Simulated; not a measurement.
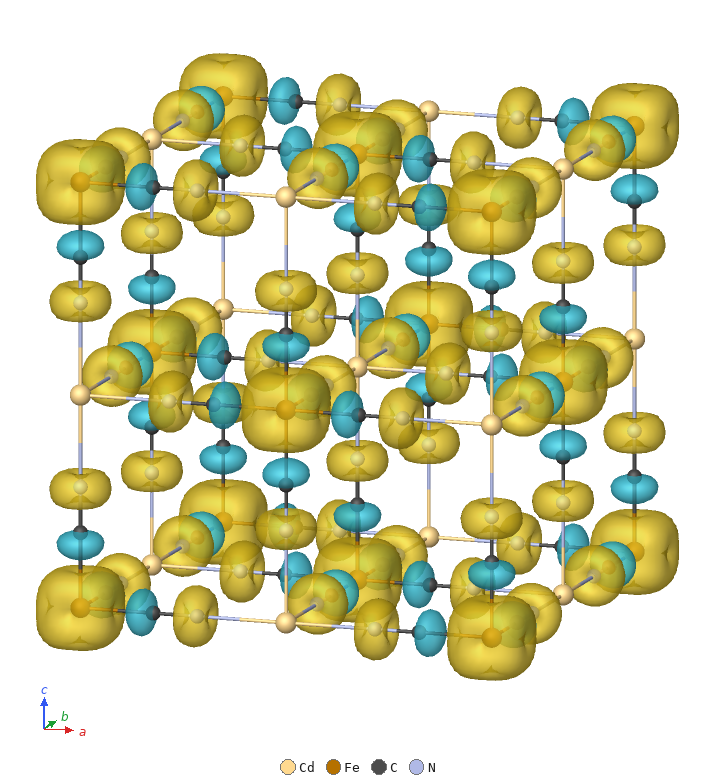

CdFeC6N6. Isosurfaces of the spin density (up minus down) at +0.02 (yellow) and −0.02 e/Å³ (cyan), seen slightly off an axis. Sticks mark near contacts.

Space group Fm-3m; a structure generated by program, which may or may not match a known phase; spin-polarised.

All numbers below come from DFT PBE, scalar-relativistic, plane waves, PAW.

The density is the valence pseudo-density of a PAW calculation; it isn't the true density close to the nuclei.

CdFeC6N6, 56 atoms, a = 10.86 Å, b = 10.86 Å, c = 10.86 Å, α = 90.00°, β = 90.00°, γ = 90.00°.

### Where is the spin, and how is it ordered?

The largest spin moments sit on Fe: +1.5 μB (×4) in one cell of 56 atoms: parallel main moments, as they must be, since the calculation's own cell holds one magnetic site. The cell of the calculation (14 atoms) carries 2.0 μB of net spin moment.

The PBE cell relaxation behind this (14 atoms in its input) needed 3.3 min of wall time on one thread of Intel Xeon at 2.5 GHz (Skylake/Cascade Lake), with a peak memory of 0.96 GiB. The host was shared, so the time is rough. The program was a development build.
